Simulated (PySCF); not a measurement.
# Geometry relaxation of CH₅GaO₃

The run: geometry relaxation of CH₅GaO₃, SMILES C[O][Ga]([OH])[OH]. Method and program: PBE0-D3(BJ)/def2-SVP geometry optimisation, gas phase (PySCF 2.14.0).

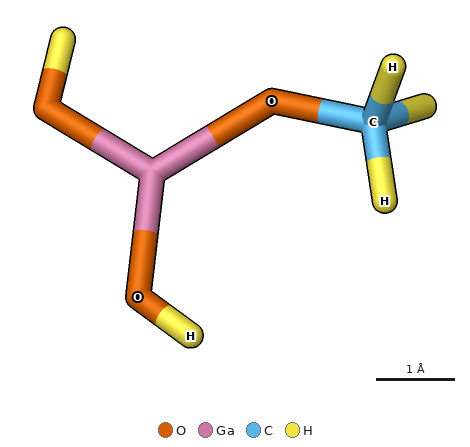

**Figure 1.** The structure as given in the input (stick view, seen at a tilt). Sticks mark near contacts. Bond lengths as drawn: C–H 1.08 to 1.10 Å, C–O 1.40 Å, Ga–O 1.73 to 1.80 Å and H–O 0.93 to 0.98 Å.

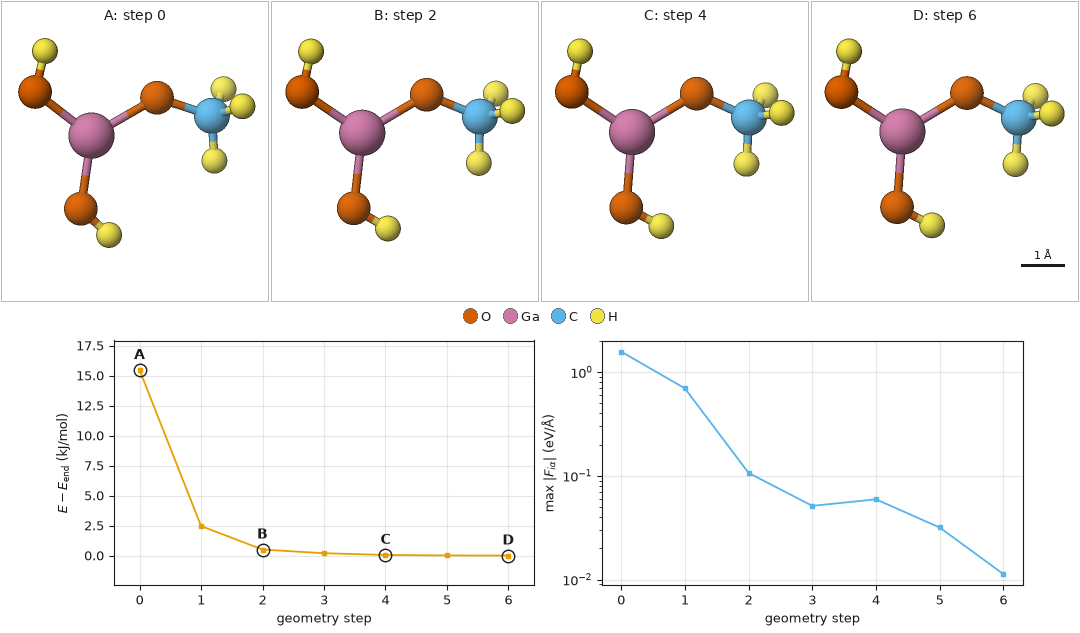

**Figure 2.** Frames of the relaxation (ball-and-stick view, seen at a tilt) above the curves, on which the letters mark them (steps are counted from 0).

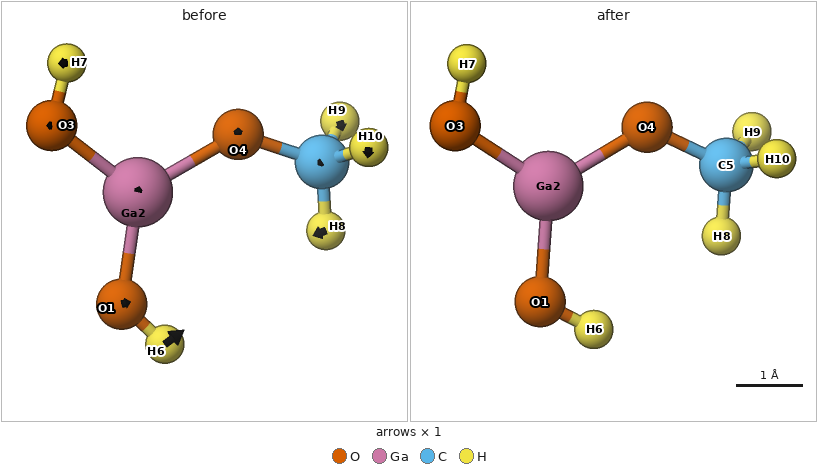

**Figure 3.** Before (left) and after (right) the relaxation, at one scale (ball-and-stick view, seen at a tilt). The black arrows give the displacements, at true length. Over 6 geometry steps the energy falls by 15.5 kJ/mol. Largest force component: 1.6 eV/Å at the start, 0.011 eV/Å at the end. The largest move after the best rigid fit is that of H6, 0.38 Å. Largest moves by element: H 0.38 Å, O 0.15 Å, Ga 0.10 Å, C 0.08 Å. Among the contacts that change: O1–H6 0.927 → 0.962 Å, Ga2–O3 1.735 → 1.767 Å, C5–H8 1.082 → 1.109 Å, O3–H7 0.979 → 0.963 Å. Among the angles that change: Ga2–O1–H6 124.8° → 114.0°, Ga2–O4–C5 133.0° → 125.2°, O4–C5–H9 105.9° → 110.3°. (Atoms are counted from 1 in the order of the input.)

The input and output of the run follow.

## Input file
```
{"job": {"xc": "PBE0", "basis": "def2-SVP", "d3": "d3bj", "grid": 2, "kind": "geom", "shake": 0.01}, "charge": 0, "multiplicity": 1}
O     -1.478105     0.184529    -1.783463
Ga    -0.899434     0.752852    -0.257150
O     -1.644195     2.132445     0.485766
O      0.474035     0.062117     0.670830
C      1.306621    -1.041351     0.462785
H     -1.152755    -0.560141    -2.229255
H     -1.220257     2.398048     1.327709
H      1.200504    -1.499774    -0.511467
H      2.335971    -0.669311     0.577928
H      1.119166    -1.784998     1.257790
```

The first line tells a small driver script what to run in PySCF; the rest is the geometry in Å.

Launched with:
```bash
OMP_NUM_THREADS=1 python <driver script> task.json out
```

## Log
```
step   0  E = -2190.71294293  max force = 0.030681
step   1  E = -2190.71789158  max force = 0.013582
step   2  E = -2190.71863798  max force = 0.002076
step   3  E = -2190.71875395  max force = 0.000999
step   4  E = -2190.71880901  max force = 0.001155
step   5  E = -2190.71882511  max force = 0.000618
step   6  E = -2190.71882819  max force = 0.000219
optimisation converged
```

## Trajectory as extended XYZ (Å, eV, eV/Å), 7 frames, from step=0 to step=6
```
10
Properties=species:S:1:pos:R:3:forces:R:3 step=0 energy=-59612.33555
O    -1.4781    0.1845   -1.7835   -1.2379   1.3393  -0.0701
Ga   -0.8994    0.7529   -0.2571    1.2812  -0.7528   0.7476
O    -1.6442    2.1324    0.4858   -0.1138   1.0207   1.0749
O     0.4740    0.0621    0.6708   -0.5763   0.2312  -0.2378
C     1.3066   -1.0413    0.4628   -0.1422   0.9912   0.9712
H    -1.1528   -0.5601   -2.2293    0.8281  -1.5777  -0.7655
H    -1.2203    2.3981    1.3277   -0.3535  -0.2786  -0.7525
H     1.2005   -1.4998   -0.5115   -0.0679  -0.4344  -0.6967
H     2.3360   -0.6693    0.5779    0.2820  -0.3382  -0.1075
H     1.1192   -1.7850    1.2578    0.1002  -0.2006  -0.1637
10
Properties=species:S:1:pos:R:3:forces:R:3 step=1 energy=-59612.47021
O    -1.4532    0.1561   -1.7701    0.0789   0.2229   0.4345
Ga   -0.8627    0.7649   -0.1919   -0.6984   0.4229  -0.4299
O    -1.6767    2.1872    0.5285    0.0919  -0.5145  -0.5211
O     0.4864    0.0886    0.7113    0.2670  -0.1285   0.2249
C     1.2750   -1.0222    0.4213    0.1032  -0.0219   0.0403
H    -1.0119   -0.6271   -2.1105    0.0736  -0.0175   0.0644
H    -1.2682    2.4520    1.3535    0.1403   0.0497   0.2466
H     1.1087   -1.4509   -0.5879   -0.0349   0.0368   0.0413
H     2.3434   -0.7470    0.4875   -0.0101  -0.0379  -0.0412
H     1.1009   -1.8269    1.1600   -0.0115  -0.0121  -0.0599
10
Properties=species:S:1:pos:R:3:forces:R:3 step=2 energy=-59612.49052
O    -1.4470    0.1575   -1.7470    0.0201   0.0000   0.0622
Ga   -0.8657    0.7736   -0.1882   -0.1068   0.0730  -0.0623
O    -1.6846    2.1802    0.5106    0.0792  -0.0724  -0.0037
O     0.4949    0.0919    0.7248    0.0583   0.0161   0.0967
C     1.2757   -1.0211    0.4168   -0.0544   0.0068  -0.0635
H    -0.9867   -0.6237   -2.0678    0.0232  -0.0112   0.0019
H    -1.2773    2.4480    1.3418   -0.0252   0.0098  -0.0080
H     1.0866   -1.4275   -0.5961    0.0155  -0.0253  -0.0107
H     2.3487   -0.7645    0.4693   -0.0061   0.0115  -0.0080
H     1.0969   -1.8399    1.1374   -0.0038  -0.0083  -0.0048
10
Properties=species:S:1:pos:R:3:forces:R:3 step=3 energy=-59612.49367
O    -1.4299    0.1408   -1.7323   -0.0153  -0.0389  -0.0450
Ga   -0.8667    0.7798   -0.1809    0.0179   0.0035   0.0282
O    -1.6818    2.1828    0.5168    0.0108   0.0355   0.0433
O     0.4956    0.0976    0.7338    0.0267   0.0052   0.0514
C     1.2644   -1.0175    0.4031   -0.0281   0.0068  -0.0357
H    -0.9530   -0.6370   -2.0379    0.0049   0.0047   0.0002
H    -1.2785    2.4525    1.3497   -0.0264  -0.0023  -0.0270
H     1.0656   -1.4121   -0.6129    0.0001  -0.0062  -0.0129
H     2.3392   -0.7675    0.4482    0.0066  -0.0034  -0.0035
H     1.0865   -1.8450    1.1139    0.0027  -0.0050   0.0010
10
Properties=species:S:1:pos:R:3:forces:R:3 step=4 energy=-59612.49517
O    -1.4144    0.1258   -1.7144   -0.0207  -0.0290  -0.0505
Ga   -0.8642    0.7843   -0.1666    0.0594  -0.0182   0.0559
O    -1.6810    2.1882    0.5246   -0.0254   0.0433   0.0130
O     0.5014    0.1006    0.7472   -0.0043   0.0089   0.0099
C     1.2554   -1.0159    0.3874   -0.0083  -0.0125  -0.0234
H    -0.9225   -0.6468   -2.0097   -0.0036   0.0086   0.0000
H    -1.2859    2.4631    1.3589   -0.0043  -0.0031  -0.0034
H     1.0400   -1.3926   -0.6327   -0.0010   0.0029  -0.0031
H     2.3334   -0.7775    0.4213    0.0031  -0.0015   0.0000
H     1.0793   -1.8546    1.0857    0.0051   0.0005   0.0017
10
Properties=species:S:1:pos:R:3:forces:R:3 step=5 energy=-59612.49561
O    -1.4097    0.1222   -1.7011   -0.0082  -0.0082  -0.0146
Ga   -0.8598    0.7862   -0.1535    0.0318  -0.0084   0.0305
O    -1.6807    2.1921    0.5308   -0.0167   0.0177  -0.0029
O     0.5079    0.0992    0.7561   -0.0172   0.0045  -0.0097
C     1.2520   -1.0178    0.3761    0.0119  -0.0158  -0.0090
H    -0.9117   -0.6468   -1.9957   -0.0048   0.0050  -0.0014
H    -1.2917    2.4708    1.3664    0.0037  -0.0020   0.0059
H     1.0251   -1.3820   -0.6462   -0.0030   0.0058   0.0025
H     2.3316   -0.7858    0.4021    0.0009  -0.0015  -0.0010
H     1.0785   -1.8635    1.0667    0.0017   0.0029  -0.0003
10
Properties=species:S:1:pos:R:3:forces:R:3 step=6 energy=-59612.49569
O    -1.4121    0.1256   -1.6929    0.0018   0.0029   0.0092
Ga   -0.8569    0.7871   -0.1448    0.0020   0.0029   0.0037
O    -1.6791    2.1942    0.5376   -0.0012  -0.0021  -0.0041
O     0.5122    0.0961    0.7591   -0.0108  -0.0016  -0.0113
C     1.2521   -1.0208    0.3686    0.0110  -0.0079   0.0002
H    -0.9138   -0.6415   -1.9916   -0.0039   0.0022  -0.0015
H    -1.2923    2.4733    1.3740    0.0039  -0.0007   0.0062
H     1.0185   -1.3783   -0.6544   -0.0020   0.0026   0.0013
H     2.3324   -0.7915    0.3902   -0.0012   0.0005  -0.0020
H     1.0805   -1.8696    1.0558    0.0004   0.0013  -0.0018
```

## Results in brief

```csv
quantity,value
outcome,converged
total energy,−2190.718828 hartree
dipole moment,2.59 D
point group,C1
hardware,"1 CPU thread, shared host"
wall time,80 s
peak memory,0.57 GiB
```

Hardware used: one thread of Arm Neoverse N1. The machine was shared with other jobs.
